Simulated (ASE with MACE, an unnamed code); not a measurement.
# P in place of Si at several sites of Σ13 (320)[001] symmetric tilt boundary in Si (56 atoms), part 3 of 3

At which site of Σ13 (320)[001] symmetric tilt boundary in Si (56 atoms) does P in place of Si cost least, and what about the site decides it?

unnamed code; Kohn-Sham DFT, PBE, PAW (set soft_2), plane waves.

The cell: 56 Si. The cell is under 6 Å thick along one periodic direction.

So far. Step 8 (P on a site of Si, site Si11): The relaxation converged after 3 steps, 0.0461 eV below its start, with a largest force component of 0.035 eV/Å.

### 9. P on a site of Si, site Si55

The site has 4 bonded neighbours (Si4) at 2.40 Å on average, in the upper grain. 

Input and log are left out; they have the form of those shown for this kind of step.

Wall time 2.4 min (4 threads of Arm Neoverse V1, shared host); peak memory 3.8 GiB.

The relaxation converged after 5 steps, 0.128 eV below its start, with a largest force component of 0.046 eV/Å.

A closer look about the P atom, after relaxation: 10 atoms, nearest first, numbered in the order of the input, with positions taken from that point.

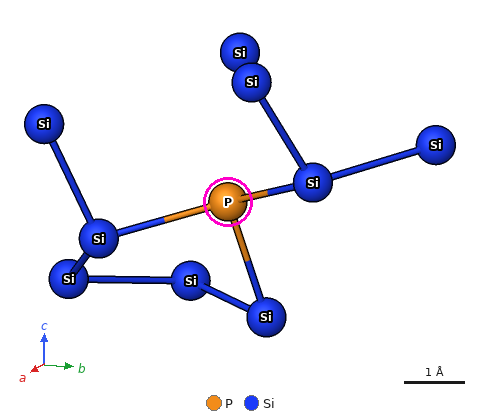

The atoms of the table, within 3.7 Å (arrows a, b, c point along x, y, z); some may hide others; the central atom is ringed.

```
atom      x      y      z  distance (Å)  bonds
 P55   0.00   0.00   0.00          0.00      3
Si54   0.97   1.91   0.73          2.26      4
Si24  -0.75   0.40  -2.13          2.30      4
Si56   1.42  -1.77  -0.46          2.31      4
Si50  -1.88  -0.52   2.09          2.86      3
Si25  -2.15  -1.51  -2.00          3.30      4
Si26  -0.28  -2.97  -1.67          3.42      4
Si49   2.13   1.26   2.67          3.64      4
Si53  -0.90   3.39   1.08          3.67      4
Si51   2.23  -2.43   1.64          3.68      4
```

The column of bonds counts only the pairs Si-Si within 2.88 Å, Si-P within 2.62 Å; other neighbours, such as metal atoms beside each other in a compound, aren't counted, and periodic images can show an atom twice.

The largest move is 0.20 Å, by Si50.

### 10. P on a site of Si, site Si43

The site has 4 bonded neighbours (Si4) at 2.37 Å on average, in the upper grain. 

Input and log are left out; they have the form of those shown for this kind of step.

It took 89 s on 4 threads of Arm Neoverse V1, shared host; peak memory 3.8 GiB.

The relaxation converged after 3 steps, 0.0608 eV below its start, with a largest force component of 0.024 eV/Å.

A closer look about the P atom, after relaxation: 10 atoms, nearest first, numbered in the order of the input, with positions taken from that point.

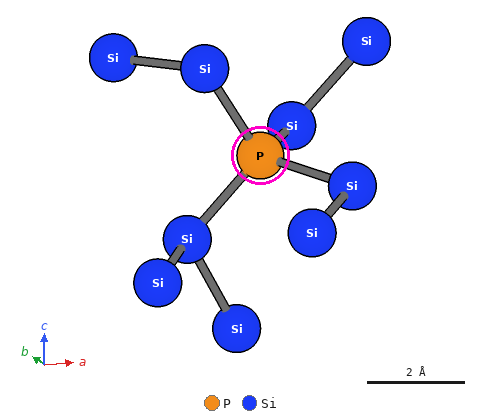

The atoms of the table, within 3.8 Å (arrows a, b, c point along x, y, z); some may hide others; the central atom is ringed.

```
atom      x      y      z  distance (Å)  bonds
 P43   0.00   0.00   0.00          0.00      4
Si48  -1.47   0.36  -1.75          2.31      4
Si42   1.28   1.96   0.15          2.34      4
Si44   1.40  -1.91  -0.34          2.39      4
Si38  -1.30  -0.32   1.98          2.39      4
Si37  -2.68   1.60   1.91          3.66      4
Si37   2.79   1.60   1.91          3.74      4
Si49  -2.69  -1.55  -2.20          3.81      4
Si45  -0.03  -3.71  -0.87          3.81      4
Si53  -0.32   0.61  -3.76          3.82      4
```

The column of bonds counts only the pairs Si-Si within 2.93 Å, Si-P within 2.77 Å; other neighbours, such as metal atoms beside each other in a compound, aren't counted, and periodic images can show an atom twice.

The largest move is 0.07 Å, by Si31.

### 11. P on a site of Si, site Si36

The site has 4 bonded neighbours (Si4) at 2.36 Å on average, in the upper grain. 

Input file input.yaml:

```yaml
crystal:
  lattice:
    - [5.469, 0.0, 0.0]
    - [2.7345, 9.85938, 0.0]
    - [0.0, 0.0, 21.58622]
  atoms:
    [... atom lines 1 to 32 left out ...]
    - { symbol: Si, position: [0.8111, 0.97875, 0.90356] }
    - { symbol: Si, position: [0.09705, 0.76627, 0.88557] }
    - { symbol: Si, position: [0.9304, 0.57135, 0.8707], spin: 0.6 }
    - { symbol: P, position: [0.29557, 0.39167, 0.8388], spin: 0.6 }
    - { symbol: Si, position: [0.1617, 0.20089, 0.81715], spin: 0.6 }
    - { symbol: Si, position: [0.51018, 0.00314, 0.81807] }
    - { symbol: Si, position: [0.3526, 0.80565, 0.80065] }
    [... atom lines 40 to 56 left out ...]
magnetization:
  spin_polarized: true
kpoints:
  mp_grid: { grid: [2, 1, 1] }
hamiltonian:
  xc: pbe
scf:
  occupations: { method: fermi_dirac, width: 0.025 }
  lower_state_search: "off"
output:
  forces: true
  eigenvalues: true
relax:
  f_tol: 0.05
  max_steps: 90
```

The run is started by

```
$ dft run input.yaml --threads 4 --pin off --max-ram 8192MiB --backend cpu --events-out ev --progress --plain --runs-dir out
```

Numbers of over 12 decimals in the logs are rounded to 6 here.

What it wrote:

```text
[...]
Crystal: 56 atoms, lattice volume = 1163.949 Å³
Basis set: ecut = 420 eV, 22709 PW (Γ), exchange–correlation on 80×144×300 points (8 copies of the dense FFT grid, shifted against one another)
Bands: 170, of which v1, the nominal top of the filled ones, is band 113 counted from 1 (112 counted from 0)
Symmetry: 1 space group operations
[...]
k-points: 2
[...]
Starting moments: Σ|m| = 3 μB on 5 of 56 sites
[...]
SCF iter   1: F=—  HF=-35724.780966 eV  |F-HF|=—  |Δ(HF+E_count)|=         —  Δρ=2.23e-2 (↑2.21e-2 ↓2.23e-2)  dr2=2.34e1  dr2_m=1.68e-1  M=0.618 μB ∫|m|=0.892 μB  β_m=0.30  ethr=3.10e-3  ⟨swp⟩=8.8  Hψ=3765  notcnv=0  defer=35
[...]
SCF iter   3: F=—  HF=-35719.873361 eV  |F-HF|=—  |Δ(HF+E_count)|=    3.10e0  Δρ=3.50e-3 (↑3.27e-3 ↓3.50e-3)  dr2=4.84e-1  dr2_m=4.19e-2  M=0.661 μB ∫|m|=0.824 μB  β_m=0.30  ethr=3.10e-3  ⟨swp⟩=4.2  Hψ=969  notcnv=0  defer=50
[...]
SCF iter   7: F=—  HF=-35720.052885 eV  |F-HF|=—  |Δ(HF+E_count)|=   7.31e-3  Δρ=6.56e-4 (↑6.25e-4 ↓6.56e-4)  dr2=1.09e-2  dr2_m=4.07e-3  M=0.524 μB ∫|m|=0.612 μB  β_m=0.30  ethr=1.47e-5  ⟨swp⟩=2.2  Hψ=818  notcnv=0  defer=188
[...]
SCF iter   9: F=—  HF=-35720.060552 eV  |F-HF|=—  |Δ(HF+E_count)|=   4.68e-3  Δρ=7.43e-5 (↑7.43e-5 ↓6.94e-5)  dr2=3.43e-3  dr2_m=3.79e-5  M=0.400 μB ∫|m|=0.455 μB  β_m=0.82  ethr=4.09e-6  ⟨swp⟩=2.5  Hψ=915  notcnv=0  defer=188
[...]
SCF iter  16: F=-35720.060960 eV  HF=-35720.060960 eV  |F-HF|=6.05e-7  |Δ(HF+E_count)|=   2.19e-5  Δρ=4.70e-6 (↑4.70e-6 ↓4.37e-6)  dr2=1.81e-7  dr2_m=2.14e-7  M=0.091 μB ∫|m|=0.101 μB  β_m=1.00  ethr=7.15e-11  ⟨swp⟩=4.5  Hψ=3517  notcnv=0
SCF iter  17: F=-35720.060970 eV  HF=-35720.060969 eV  |F-HF|=1.70e-7  |Δ(HF+E_count)|=   9.78e-6  Δρ=2.72e-6 (↑2.72e-6 ↓2.51e-6)  dr2=1.08e-7  dr2_m=7.01e-8  M=0.055 μB ∫|m|=0.061 μB  ethr=7.15e-11  ⟨swp⟩=4.5  Hψ=3237  notcnv=0
[...]
SCF 1 converged in 17 iterations: F = -35720.060970 eV  dr2 = 1.08e-7
[...]
relax step   1: F+E_penalty+E_count = -35720.06096951 eV  Δ(F+E_penalty+E_count) = +0.000e0 eV  max|allowed force component| = 2.290e-1 eV/Å  Δτ_max = 0.0000 Å  (17 SCF iters, dr2 threshold 6.25e-5 eV, accepted)
[... from here on, the SCF cycles and remarks between the steps are left out ...]
relax step   2: F+E_penalty+E_count = -35720.10680882 eV  Δ(F+E_penalty+E_count) = -4.584e-2 eV  max|allowed force component| = 1.275e-1 eV/Å  Δτ_max = 0.0489 Å  (11 SCF iters, dr2 threshold 3.28e-6 eV, accepted)
relax step   3: F+E_penalty+E_count = -35720.11680627 eV  Δ(F+E_penalty+E_count) = -9.997e-3 eV  max|allowed force component| = 7.104e-2 eV/Å  Δτ_max = 0.0239 Å  (10 SCF iters, accepted)
relax step   4: F+E_penalty+E_count = -35720.11769208 eV  Δ(F+E_penalty+E_count) = -8.858e-4 eV  max|allowed force component| = 2.587e-1 eV/Å  Δτ_max = 0.0601 Å  (9 SCF iters, accepted)
relax step   5: F+E_penalty+E_count = -35720.12416011 eV  Δ(F+E_penalty+E_count) = -6.468e-3 eV  max|allowed force component| = 1.595e-1 eV/Å  Δτ_max = 0.0490 Å  (6 SCF iters, dr2 threshold 2.08e-5 eV, accepted)
relax step   6: F+E_penalty+E_count = -35720.12415760 eV  Δ(F+E_penalty+E_count) = +2.506e-6 eV  max|allowed force component| = 9.165e-2 eV/Å  Δτ_max = 0.0408 Å  (6 SCF iters, dr2 threshold 9.68e-6 eV, rejected (line search))
relax step   7: F+E_penalty+E_count = -35720.12416872 eV  Δ(F+E_penalty+E_count) = -8.608e-6 eV  max|allowed force component| = 1.594e-1 eV/Å  Δτ_max = 0.0000 Å  (9 SCF iters, accepted)
relax step   8: F+E_penalty+E_count = -35720.12419272 eV  Δ(F+E_penalty+E_count) = -2.401e-5 eV  max|allowed force component| = 9.153e-2 eV/Å  Δτ_max = 0.0407 Å  (6 SCF iters, dr2 threshold 9.67e-6 eV, accepted)
relax step   9: F+E_penalty+E_count = -35720.13461587 eV  Δ(F+E_penalty+E_count) = -1.042e-2 eV  max|allowed force component| = 2.718e-2 eV/Å  Δτ_max = 0.0257 Å  (6 SCF iters, dr2 threshold 2.76e-6 eV, accepted)
relax step  10: F+E_penalty+E_count = -35720.13461618 eV  Δ(F+E_penalty+E_count) = -3.057e-7 eV  max|allowed force component| = 2.716e-2 eV/Å  Δτ_max = 0.0000 Å  (4 SCF iters, accepted)
SCF converged after 4 iterations
Magnetization: 0.0000 μB (112.5000 up, 112.5000 down)
Absolute magnetization: 0.0001 μB (∫|ρ↑−ρ↓|, with the PAW one-centre terms)
[...]
Per-site moments (μB) at R_I (Å): [(3.1462905453926804e-7, 0.964889), (-2.4938342498536873e-7, 0.955599), (-7.649496535031854e-8, 0.955599), (3.4443269963974715e-8, 0.958735), (1.3088680334179166e-7, 0.967631), [...]
Free energy (F): -35720.134616 eV
[...]
Internal energy: -35720.130093 eV  (E = F + TS)
E sigma→0 (E₀):  -35720.132355 eV
Entropy (-TS):   -0.004523 eV (-0.081 meV/atom)
Fermi energy:    6.376994 eV
[...]
Σ components = -35720.134616   (vs F -35720.134616, Δ=0.00e0)
--- Forces (eV/Å), atoms counted from 1 ---
  atom   1  Si    -0.00181366     0.00148506    -0.00115639
  atom   2  Si    -0.00016901    -0.00012024    -0.00510129
  atom   3  Si    -0.00280709    -0.00375506     0.00133194
  atom   4  Si     0.00145208     0.00509069    -0.00175640
[...]
atom  56  Si     0.00129257     0.00046665     0.00307801
  max |Σ_I F_I| component: 2.28e-6 eV/Å
--- Band table (eV) ---
[...]
--- Relaxed structure (10 steps of the walk, 9 accepted, 0 SCFs on fresh bases) ---
  F+E_penalty+E_count = -35720.13461618 eV   max|allowed force component| = 2.716e-2 eV/Å
  atoms:
    - { symbol: Si, position: [0.307471, 0.199673, 0.981316] }
    - { symbol: Si, position: [0.667530, 0.020449, 0.00618597] }
    - { symbol: Si, position: [0.568081, 0.823286, 0.036027] }
    - { symbol: Si, position: [0.979556, 0.667486, 0.050537] }
[...]
- { symbol: Si, position: [0.309527, 0.567256, 0.482600] }
```

Elapsed: 4.7 min, on 4 threads of Arm Neoverse V1, shared host; peak memory 3.8 GiB.

The relaxation converged after 10 steps, 0.0736 eV below its start, with a largest force component of 0.027 eV/Å.

A closer look about the P atom, after relaxation: 15 atoms, nearest first, numbered in the order of the input, with positions taken from that point.

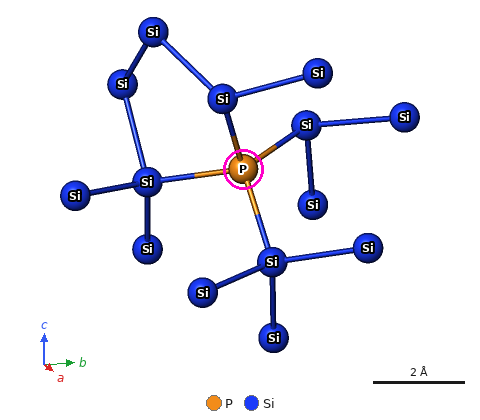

The atoms of the table, within 3.9 Å (arrows a, b, c point along x, y, z); some may hide others; the central atom is ringed.

```
atom      x      y      z  distance (Å)  bonds
 P36   0.00   0.00   0.00          0.00      4
Si37  -1.20  -1.89  -0.43          2.28      4
Si31   1.22  -0.74   1.82          2.31      4
Si41   1.36   0.35  -1.86          2.33      4
Si35  -1.48   1.77   0.64          2.39      4
Si32  -2.35  -2.19   1.57          3.57      4
Si30   2.35   1.15   2.52          3.63      4
 Si1  -0.41  -1.94   3.07          3.66      4
Si40  -2.71   2.19  -1.37          3.75      4
Si40   2.76   2.19  -1.37          3.78      4
Si34   0.03   3.64   1.02          3.78      4
Si42  -2.69  -1.55  -2.21          3.82      4
Si38   0.19  -3.84  -0.41          3.86      4
Si46   0.02   0.68  -3.81          3.87      4
Si42   2.77  -1.55  -2.21          3.87      4
```

The column of bonds counts only the pairs Si-Si within 2.93 Å, Si-P within 2.77 Å; other neighbours, such as metal atoms beside each other in a compound, aren't counted, and periodic images can show an atom twice.

The largest move is 0.10 Å, by Si2.

### 12. P on a site of Si, site Si50

The site has 4 bonded neighbours (Si4) at 2.46 Å on average, in the upper grain. 

input.yaml, the sections that differ from step 11:

```yaml
crystal:
  lattice:
    - [5.469, 0.0, 0.0]
    - [2.7345, 9.85938, 0.0]
    - [0.0, 0.0, 21.58622]
  atoms:
    [... atom lines 1 to 46 left out ...]
    - { symbol: Si, position: [0.10521, 0.2661, 0.64445] }
    - { symbol: Si, position: [0.45368, 0.06834, 0.64537] }
    - { symbol: Si, position: [0.31982, 0.87756, 0.62372], spin: 0.6 }
    - { symbol: P, position: [0.68499, 0.69788, 0.59182], spin: 0.6 }
    - { symbol: Si, position: [0.51834, 0.50296, 0.57695], spin: 0.6 }
    - { symbol: Si, position: [0.80428, 0.29048, 0.55896] }
    - { symbol: Si, position: [0.64389, 0.09767, 0.55246] }
    [... atom lines 54 to 56 left out ...]
# magnetization, kpoints, hamiltonian, scf, output, relax: as in step 11
```

What it wrote:

```text
[...]
Crystal: 56 atoms, lattice volume = 1163.949 Å³
Basis set: ecut = 420 eV, 22709 PW (Γ), exchange–correlation on 80×144×300 points (8 copies of the dense FFT grid, shifted against one another)
Bands: 170, of which v1, the nominal top of the filled ones, is band 113 counted from 1 (112 counted from 0)
Symmetry: 1 space group operations
[...]
k-points: 2
[...]
Starting moments: Σ|m| = 3 μB on 5 of 56 sites
[...]
SCF iter   1: F=—  HF=-35724.494986 eV  |F-HF|=—  |Δ(HF+E_count)|=         —  Δρ=2.23e-2 (↑2.21e-2 ↓2.23e-2)  dr2=2.39e1  dr2_m=1.56e-1  M=0.682 μB ∫|m|=0.944 μB  β_m=0.30  ethr=3.10e-3  ⟨swp⟩=8.5  Hψ=3652  notcnv=0  defer=56
[...]
SCF iter   3: F=—  HF=-35719.395280 eV  |F-HF|=—  |Δ(HF+E_count)|=    3.21e0  Δρ=3.60e-3 (↑3.29e-3 ↓3.60e-3)  dr2=4.87e-1  dr2_m=4.27e-2  M=0.425 μB ∫|m|=0.634 μB  β_m=0.30  ethr=3.10e-3  ⟨swp⟩=3.5  Hψ=1048  notcnv=0  defer=71
[...]
SCF iter   7: F=—  HF=-35719.579789 eV  |F-HF|=—  |Δ(HF+E_count)|=   8.46e-3  Δρ=6.97e-4 (↑6.71e-4 ↓6.97e-4)  dr2=1.13e-2  dr2_m=4.66e-3  M=0.216 μB ∫|m|=0.327 μB  β_m=0.30  ethr=1.36e-5  ⟨swp⟩=2.2  Hψ=831  notcnv=0  defer=186
[...]
SCF iter   9: F=—  HF=-35719.590831 eV  |F-HF|=—  |Δ(HF+E_count)|=   6.85e-3  Δρ=8.58e-5 (↑8.58e-5 ↓8.58e-5)  dr2=2.96e-3  dr2_m=6.01e-5  M=0.068 μB ∫|m|=0.107 μB  β_m=0.82  ethr=4.14e-6  ⟨swp⟩=2.0  Hψ=995  notcnv=0  defer=186
[...]
SCF iter  13: F=-35719.591142 eV  HF=-35719.591143 eV  |F-HF|=9.20e-7  |Δ(HF+E_count)|=   5.61e-6  Δρ=5.12e-6 (↑4.76e-6 ↓5.12e-6)  dr2=2.09e-6  dr2_m=2.22e-7  M=-0.004 μB ∫|m|=0.007 μB  β_m=0.98  ethr=6.94e-9  ⟨swp⟩=4.0  Hψ=2301  notcnv=0
SCF iter  14: F=-35719.591144 eV  HF=-35719.591144 eV  |F-HF|=1.95e-7  |Δ(HF+E_count)|=   1.59e-6  Δρ=2.12e-6 (↑2.12e-6 ↓1.82e-6)  dr2=3.53e-7  dr2_m=3.55e-8  M=-0.001 μB ∫|m|=0.003 μB  ethr=9.30e-10  ⟨swp⟩=1.2  Hψ=1648  notcnv=0
[...]
SCF 1 converged in 14 iterations: F = -35719.591144 eV  dr2 = 3.53e-7
[...]
relax step   1: F+E_penalty+E_count = -35719.59114401 eV  Δ(F+E_penalty+E_count) = +0.000e0 eV  max|allowed force component| = 4.566e-1 eV/Å  Δτ_max = 0.0000 Å  (14 SCF iters, dr2 threshold 6.25e-5 eV, accepted)
[...]
relax step   2: F+E_penalty+E_count = -35719.66780895 eV  Δ(F+E_penalty+E_count) = -7.666e-2 eV  max|allowed force component| = 3.241e-1 eV/Å  Δτ_max = 0.0531 Å  (7 SCF iters, dr2 threshold 1.30e-5 eV, accepted)
[...]
relax step   3: F+E_penalty+E_count = -35719.73803281 eV  Δ(F+E_penalty+E_count) = -7.022e-2 eV  max|allowed force component| = 3.506e-1 eV/Å  Δτ_max = 0.1532 Å  (8 SCF iters, dr2 threshold 6.56e-6 eV, accepted)
[...]
relax step   4: F+E_penalty+E_count = -35719.76847582 eV  Δ(F+E_penalty+E_count) = -3.044e-2 eV  max|allowed force component| = 1.655e-1 eV/Å  Δτ_max = 0.0738 Å  (6 SCF iters, dr2 threshold 6.19e-5 eV, accepted)
[...]
relax step   5: F+E_penalty+E_count = -35719.77933983 eV  Δ(F+E_penalty+E_count) = -1.086e-2 eV  max|allowed force component| = 8.391e-2 eV/Å  Δτ_max = 0.0638 Å  (7 SCF iters, dr2 threshold 6.10e-6 eV, accepted)
[...]
relax step   6: F+E_penalty+E_count = -35719.78149407 eV  Δ(F+E_penalty+E_count) = -2.154e-3 eV  max|allowed force component| = 3.137e-2 eV/Å  Δτ_max = 0.0183 Å  (8 SCF iters, accepted)
SCF converged after 8 iterations
Magnetization: -0.0000 μB (112.5000 up, 112.5000 down)
Absolute magnetization: 0.0000 μB (∫|ρ↑−ρ↓|, with the PAW one-centre terms)
[...]
Per-site moments (μB) at R_I (Å): [(-6.421296793575781e-10, 0.961974), (1.2869768664193116e-8, 0.947721), (-3.7129708259550244e-9, 0.947721), (-7.775168837240508e-9, 0.953415), (-7.471044618790288e-9, 0.966820), [...]
Free energy (F): -35719.781494 eV
[...]
Internal energy: -35719.780991 eV  (E = F + TS)
E sigma→0 (E₀):  -35719.781242 eV
Entropy (-TS):   -0.000504 eV (-0.009 meV/atom)
Fermi energy:    6.317397 eV
[...]
Σ components = -35719.781494   (vs F -35719.781494, Δ=0.00e0)
--- Forces (eV/Å), atoms counted from 1 ---
  atom   1  Si     0.00133492    -0.00236347    -0.00258622
  atom   2  Si     0.00009415     0.00113379    -0.00105025
  atom   3  Si    -0.00009640    -0.00387797    -0.00016969
  atom   4  Si    -0.00002387     0.00166343     0.00106338
[...]
atom  56  Si    -0.01882015     0.02253669    -0.00893085
  max |Σ_I F_I| component: 3.55e-6 eV/Å
--- Band table (eV) ---
[...]
--- Relaxed structure (6 steps of the walk, 6 accepted, 0 SCFs on fresh bases) ---
  F+E_penalty+E_count = -35719.78149407 eV   max|allowed force component| = 3.137e-2 eV/Å
  atoms:
    - { symbol: Si, position: [0.297515, 0.201635, 0.982218] }
    - { symbol: Si, position: [0.649304, 0.016620, 0.00581727] }
    - { symbol: Si, position: [0.555791, 0.820688, 0.036900] }
    - { symbol: Si, position: [0.973189, 0.670457, 0.051624] }
[...]
- { symbol: Si, position: [0.338185, 0.569335, 0.480154] }
```

Run time: 2.9 min. Hardware: 4 threads; peak memory 3.8 GiB.

The relaxation converged after 6 steps, 0.190 eV below its start, with a largest force component of 0.031 eV/Å.

### 13. The sites compared

All these cells hold the same atoms, so their energies can be compared with no chemical potential.

```
site  neighbours  mean distance (Å)  atoms within 6 Å       region  distance to the other part (Å; 6 means 6 or more)  energy over the best site (eV)  before relaxation (eV)  gain on relaxing (eV)
Si26         Si4               2.36                41  lower grain                                                2.4                            0.00                    0.00                   0.09
Si36         Si4               2.36                42  upper grain                                                3.6                            0.04                    0.02                   0.07
Si55         Si4               2.40                42  upper grain                                                2.4                            0.07                    0.10                   0.13
Si33         Si4               2.38                41  upper grain                                                2.4                            0.21                    0.17                   0.05
Si43         Si4               2.37                41  upper grain                                                5.8                            0.25                    0.22                   0.06
Si23         Si4               2.38                45  lower grain                                                3.8                            0.33                    0.32                   0.08
Si50         Si4               2.46                37  upper grain                                                4.1                            0.39                    0.49                   0.19
Si11         Si4               2.40                41  lower grain                                                5.2                            0.47                    0.42                   0.05
```

Neighbours are those of the relaxed host within 2.93 Å (Si-Si); other pairs aren't counted.

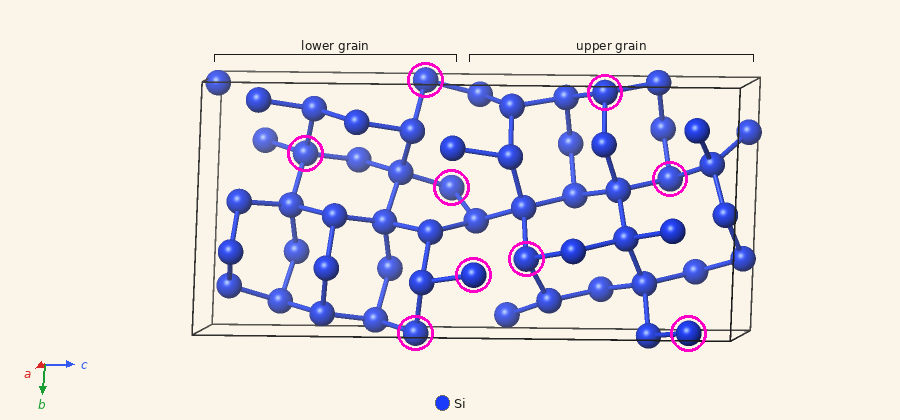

The relaxed cell with the tried sites ringed. Bonds to atoms that aren't drawn are left out. Some periodic images of atoms are drawn too.

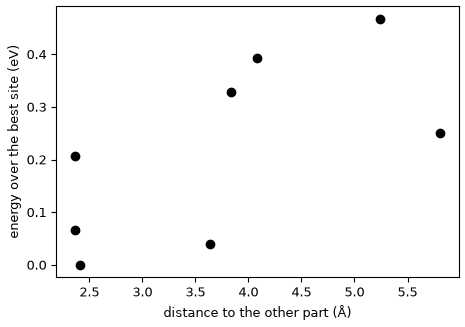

Site energy against the site's surroundings.

### 14. Findings

The cheapest site is Si26 (4 neighbours, Si4, in the lower grain); the dearest, Si11 (4 neighbours, Si4, in the lower grain), costs 0.47 eV more. Over 8 sites the energy shows no clear trend with the distance to the other part. Sites with the same first shell differ by up to 0.47 eV, from their geometry, farther neighbours or both. Relaxation gains 0.046 to 0.19 eV and leaves the best site the same.

Caveats: Defects are neutral and interact with their images. The reference ran with fermi-dirac smearing of 0.025 eV, but 8 of the 8 defect cells with fermi-dirac smearing of 0.025 eV, spin polarised. In the spin-polarised runs the search for a state of lower energy was switched off. Only 8 of the 56 Si sites were tried; unless symmetry makes the others alike to these, a cheaper one may exist. The host structure and its lattice constant were typed by rule, without a check against the phase diagram.

The DFT runs together took 19 min of wall time.

[Logs are printed without paths, hosts, clocks, repeated set-up lines and the standing remarks that a program may print on its own settings, such as how far it seeks lower states.]

[Hosts, paths, dates, database ids (printed as entryN), source tags and the programs' standing remarks are cut or masked in the printed files.]
